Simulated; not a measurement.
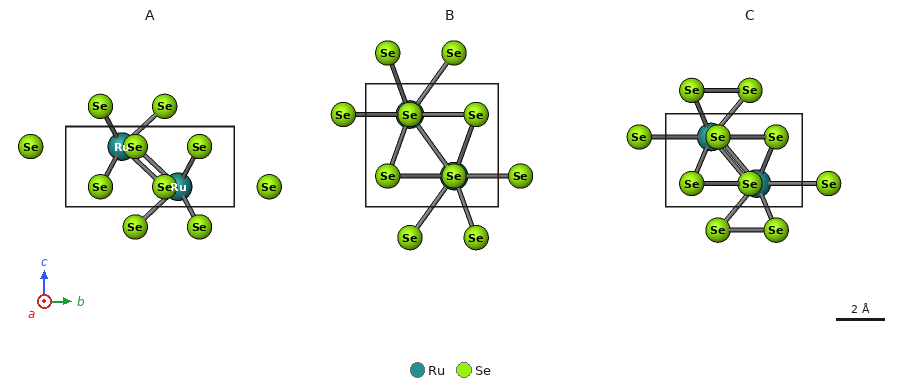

3 geometries from one relaxation of crystalline RuSe₃ (built on the Ni3Sn (D0_19)_194 type) (coarse preliminary run), in shuffled order. A ball-and-stick model of the cell of the calculation, seen along the a axis.

Case: Ni3Sn (D0_19) type (P6_3/mmc, No. 194).

The calculation used DFT PBE, scalar-relativistic, plane waves, PAW. Settings: plane-wave cutoff 420 eV; k-point mesh 3 × 3 × 4; occupations gaussian; smearing width 0.1 eV; collinear spin; cell and atoms relaxed; force threshold 0.04 eV/Å; at most 70 steps.

Q: Order the frames from highest to lowest energy.

A: B, C, A. They are steps 0, 5, 18, at +972 meV per atom, +306 meV per atom relative to the last. Over 15 accepted moves (18 points after the start) the energy falls by 972 meV per atom. The largest force component goes from 0.93 to 0.027 eV/Å. The pressure goes from −12.20 to −0.05 GPa. The line search rejected the trial step at point 11 of the run, counted from 0. At 2 points the geometry stayed and the basis and grid were re-selected for the new cell (energy shift of 25.7 meV per atom at most each time). The largest moves relative to the cell, 0.56 Å, are those of Se atoms. Ru stays in place. Cell: a = b 6.436 → 8.183 Å (+27.1 %), c 5.166 → 3.372 Å (−34.7 %). Volume +5.5 %. Among the contacts that change: Se–Se 3.224 → 5.070 Å, Ru–Se 3.218 → 4.130 Å, Ru–Se 3.180 → 2.464 Å. Among the angles between lasting bonds that change: Se–Ru–Se 108.7° → 86.3°, Ru–Se–Ru 108.7° → 86.3°, Se–Ru–Se 60.7° → 78.3°. The space group stays P6_3/mmc (No. 194). The program noted that the starting moments weren't kept. Cost: 9.2 min on 1 thread of Arm Neoverse V1, with other jobs on the host, peak memory 0.66 GiB.
